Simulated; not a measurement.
**Single-point calculation, with input and output: Mg2SiN2**

The run: single-point calculation of Mg2SiN2 (I4/mmm, 5 atoms in the cell). Method and program: DFT, PBE, plane waves, PAW, no spin polarisation.

The structure was made by a generator, so it may or may not be a known phase. Figures and captions count atoms from 1; the log counts them from 0 in places.

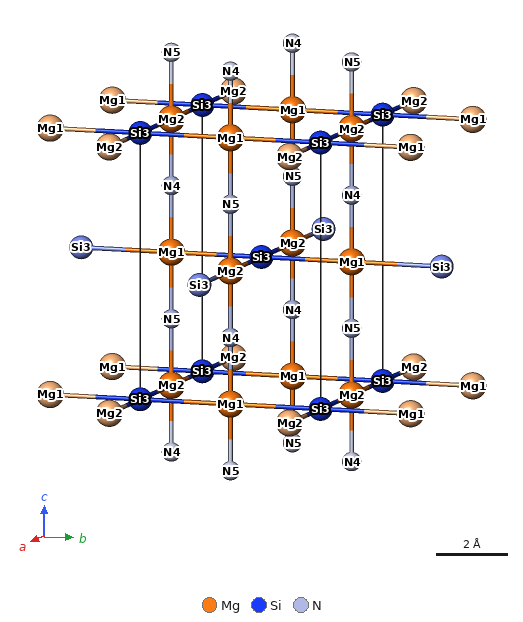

**Figure 1.** The structure (ball-and-stick view of the cell 2 times as large as that of the calculation, set on its symmetry axes, seen slightly off an axis; neighbours outside the cell are drawn fainter; atoms are numbered from 1 in the order of the input). Near neighbours in the crystal (not all of them lie inside the picture): Mg has 2 N at 1.91 Å and 2 Si at 2.70 Å; Si has 4 Mg at 2.70 Å; N has 2 Mg at 1.91 Å.

Input
```yaml
crystal:
  lattice:
    - [-2.701192288, 2.701192288, 3.8205114868]
    - [2.701192288, -2.701192288, 3.8205114868]
    - [2.701192288, 2.701192288, -3.8205114868]
  atoms:
    - { symbol: Mg, position: [0.5, 0.0, 0.5] }
    - { symbol: Mg, position: [0.0, 0.5, 0.5] }
    - { symbol: Si, position: [0.0, 0.0, 0.0] }
    - { symbol: "N", position: [0.75, 0.25, 0.5] }
    - { symbol: "N", position: [0.25, 0.75, 0.5] }
basis:
  ecutwfc: "350 eV"
kpoints:
  mp_grid: { grid: [10, 10, 10] }
hamiltonian:
  xc: pbe
scf:
  occupations: { method: gaussian, width: 0.1 }
  eigensolver: { kind: davidson }
output:
  forces: true
  eigenvalues: true
  stress: true
```

Hardware: 1 thread of Arm Neoverse V2, 24 GiB of memory available, shared host.

Launch command:
```bash
dft run input.yaml --threads 1 --pin off --max-ram 2560MiB --backend cpu --events-out ev --progress --plain --runs-dir out
```

Log
```
Warning: basis.ecutwfc = 350 eV is below the records' recommended 420 eV, and the density's cutoff is lower with it unless basis.ecutrho_ratio is high enough to keep the records' density cutoff: compare with a run at a higher cutoff
Engine: dft, aarch64-unknown-linux-gnu
Pseudopotentials: kind: paw
Pseudopotential: Mg, paw, valence charge 10, recommended cutoff 420 eV (normal), Mg.paw
Pseudopotential: Si, paw, valence charge 4, recommended cutoff 420 eV (normal), Si.paw
Pseudopotential: N, paw, valence charge 5, recommended cutoff 420 eV (normal), N.paw
Functional definition: PBE
  parameter kappa = 0.804
  parameter beta = 0.06672455060314922
  exchange = pbe_x(kappa = kappa, mu = beta*pi^2/3)
  correlation = pbe_c(beta = beta)
Crystal: 5 atoms, lattice volume = 111.505 Å³
Basis set: ecut = 350 eV, 1639 PW (Γ), exchange–correlation on 72×72×72 points (8 copies of the dense FFT grid, shifted against one another)
Bands: 22, of which v1, the nominal top of the filled ones, is band 17 counted from 1 (16 counted from 0)
Symmetry: 16 space group operations
Space group: I4/mmm (ITA 139), of the structure as read, at distance tolerance 4.8e-5 Å
k-points: 102 of 1000
Non-local potential: Mg, projectors of the file, l = 0: 3, l = 1: 2, l = 2: 1
Non-local potential: Si, projectors of the file, l = 0: 2, l = 1: 2, l = 2: 2
Non-local potential: N, projectors of the file, l = 0: 2, l = 1: 2, l = 2: 1
PAW form: soft (Blöchl's): semilocal exchange-correlation on the pseudo side does not see the compensation charge
PAW one-centre angular grid: Mg, 110 points (default); XC on 64 Gauss nodes
PAW one-centre angular grid: Si, 110 points (default); XC on 64 Gauss nodes
PAW one-centre angular grid: N, 110 points (default); XC on 64 Gauss nodes
Initial density: superposition of atomic densities (neutral atoms: chi_scale 0, normalization atom), corrected by the library's trained network
Initial wavefunctions: pseudopotential atomic-orbital guess
Functional: x = pbe(κ = 0.804, μ = 0.2195149727645171), c = pbe(β = 0.06672455060314922)
SCF iter   1: F=—  HF=-5244.703124 eV  |F-HF|=—  |Δ(HF+E_count)|=         —  Δρ=4.70e-3  dr2=3.68e-2  ethr=1.77e-3  ⟨swp⟩=9.0  Hψ=9894  notcnv=0
preconditioner: auto → LDOS  [metal: Δε(μ)=0.004 eV  Ē_g=6.898 eV  σ=0.100 eV  W_gap=0.02  n_scr=14 (ndim 8)  ℏωp=14.9 eV  f_vac=0.092  D(μ)=4.03/eV (n_scr^D=26)  β→1.0]
SCF iter   2: F=—  HF=-5244.704362 eV  |F-HF|=—  |Δ(HF+E_count)|=   1.24e-3  Δρ=1.88e-3  dr2=6.57e-3  ethr=1.08e-4  ⟨swp⟩=3.5  Hψ=4612  notcnv=0  defer=43
iter 3 solved again at ethr=3.65e-7 eV; its pass at ethr=1.93e-5 eV (dr2=1.24e-4 eV) is discarded
SCF iter   3: F=—  HF=-5244.704106 eV  |F-HF|=—  |Δ(HF+E_count)|=   2.55e-4  Δρ=2.45e-4  dr2=1.54e-4  ethr=3.65e-7  ⟨swp⟩=4.1  Hψ=9333  notcnv=0  defer=12
eigensolver tolerance schedule calibrated: the retry pair's looser diagonalisation under-reported the residual by θ = 0.19 (0.11/decade); ethr = c·dr2/N_el runs at the constant in force after the calibration composes with the one it found (an armed cap, an earlier calibration), c = 8.0e-2
SCF iter   4: F=—  HF=-5244.704133 eV  |F-HF|=—  |Δ(HF+E_count)|=   2.64e-5  Δρ=5.19e-5  dr2=2.91e-6  ethr=3.62e-7  ⟨swp⟩=3.1  Hψ=4506  notcnv=0  defer=11
iter 5 did not close the SCF: its close was put off for the readings that it lacked (scf_convergence_deferred on its scf_iter line)
SCF iter   5: F=-5244.704139 eV  HF=-5244.704139 eV  |F-HF|=7.98e-8  |Δ(HF+E_count)|=   5.80e-6  Δρ=1.24e-5  dr2=9.45e-8  ethr=6.86e-9  ⟨swp⟩=3.5  Hψ=5087  notcnv=0  defer=7
SCF iter   6: F=-5244.704139 eV  HF=-5244.704139 eV  |F-HF|=3.55e-9  |Δ(HF+E_count)|=   1.36e-7  Δρ=3.17e-6  dr2=6.05e-9  ethr=2.23e-10  ⟨swp⟩=4.0  Hψ=6454  notcnv=0  defer=5
the search or the solves at the SCF's close seem to have found levels that the self-consistency loop had missed (the run counts 17). By its estimate they hold under 1e-12 electrons; where the run keeps them, the occupations were computed again with them
SCF 1 converged in 6 iterations: F = -5244.704139 eV  dr2 = 6.05e-9
  Residual-converged pass: ⟨swp⟩=3.0  Hψ=4555  notcnv=0  max |occ|·‖R‖ = 6.6e-6 eV (tolerance 6.7e-6 eV)  dr2=5.88e-9  dr2_onsite=4.21e-9  max |Δocc| = 5.1e-9
  greatest PAW one-centre occupation: 1.000 electrons in one spin orbital (limit 2), on the Mg atom at site 0 (counted from 0), in its partial waves of l = 1
SCF converged after 6 iterations
Free energy (F): -5244.704139 eV
Harris-Foulkes:  -5244.704139 eV  (|F-HF|=3.55e-9)
Internal energy: -5244.684831 eV  (E = F + TS)
E sigma→0 (E₀):  -5244.694485 eV
Entropy (-TS):   -0.019308 eV (-3.862 meV/atom)
Fermi energy:    2.142950 eV
--- Per-component energies (eV) ---
  E_band       = -790.192658
  E_kinetic    = 435.864820
  E_local      = -4469.902288  (includes V_loc(G=0)·N_el)
  E_nonlocal   = 309.219834
  E_hartree    = 1644.200503
  E_xc         = -226.866397
  E_vxc        = -265.174607  (∫ρ·V_xc dr)
  E_paw        = -1346.717136  (= ΣΔE_a)
  E_vpaw       = -88.598494  (= ΣTr[D̂ρ^β])
  E_aug_tail   = 0.000323  (compensation charges beyond the density's cutoff)
  E_ewald      = -1590.484491
  E_smearing   = -0.019308  (= −TS)
  E_closure    = -0.000000  (closes the sum)
  Σ components = -5244.704139   (vs F -5244.704139, Δ=0.00e0)
--- Forces (eV/Å), atoms counted from 1 ---
  atom   1  Mg     0.00000000     0.00000000     0.00000000
  atom   2  Mg     0.00000000     0.00000000     0.00000000
  atom   3  Si    -0.00000000     0.00000000     0.00000000
  atom   4  N      0.00000000     0.00000000     0.00000000
  atom   5  N      0.00000000    -0.00000000     0.00000000
  max |Σ_I F_I| component: 2.78e-17 eV/Å
--- Stress (GPa, compression-positive) ---
       -0.020677       0.000000      -0.000000
        0.000000      -0.020677       0.000000
       -0.000000      -0.000000       0.010015
  P = ⅓ Tr σ = -0.0104 GPa (-0.104 kbar)
--- Band table (eV; the first three rows and the last of 102) ---
  k-point 0: bands = ["-71.8187", "-71.8186", "-38.6682", "-38.6682", "-38.6294", "-38.6294", "-38.4432", "-38.4395", "-10.1681", "-9.5124", "-4.4451", "-0.3518", "0.5003", "0.9537", "0.9537", "1.2323", "1.2323", "2.6528", "2.6528", "3.6260", "5.0190", "7.8035"]
  k-point 1: bands = ["-71.8187", "-71.8186", "-38.6684", "-38.6682", "-38.6295", "-38.6293", "-38.4432", "-38.4396", "-10.1486", "-9.5228", "-4.4737", "-0.5051", "0.5095", "0.9510", "1.1158", "1.1490", "1.3147", "2.4418", "2.6925", "3.7391", "5.3524", "7.5565"]
  k-point 2: bands = ["-71.8187", "-71.8186", "-38.6686", "-38.6679", "-38.6299", "-38.6290", "-38.4432", "-38.4396", "-10.0965", "-9.5491", "-4.5509", "-0.8020", "0.5300", "0.9630", "0.9742", "1.4417", "1.5507", "2.0189", "2.7955", "4.0001", "6.1029", "7.0008"]
  k-point 101: bands = ["-71.8187", "-71.8186", "-38.6683", "-38.6683", "-38.6294", "-38.6294", "-38.4435", "-38.4395", "-9.8123", "-9.7426", "-5.0018", "-0.2701", "-0.2701", "0.0165", "0.9615", "2.1122", "2.1122", "2.9399", "3.7069", "3.7069", "5.6426", "7.1972"]
```

Results in brief

- outcome: converged
- space group (tolerance 0.01 Å): I4/mmm (139)
- electrons treated: 34
- free energy: −5244.7041 eV
- Fermi energy: 2.143 eV
- gap on the k-point mesh: none (metallic)
- pressure: −0.01 GPa
- largest force (length of the vector): under 0.001 eV/Å
- wall time: 11 s
- peak memory: 0.39 GiB

Notes

Settings chosen away from the usual ones: basis.ecutwfc set to 350 eV (from 420); scf.eigensolver.kind set to davidson. These settings are looser than, or depart from, a standard set-up, so the numbers are not reference values for this system. The program warns: the cutoff is below the recommended one.
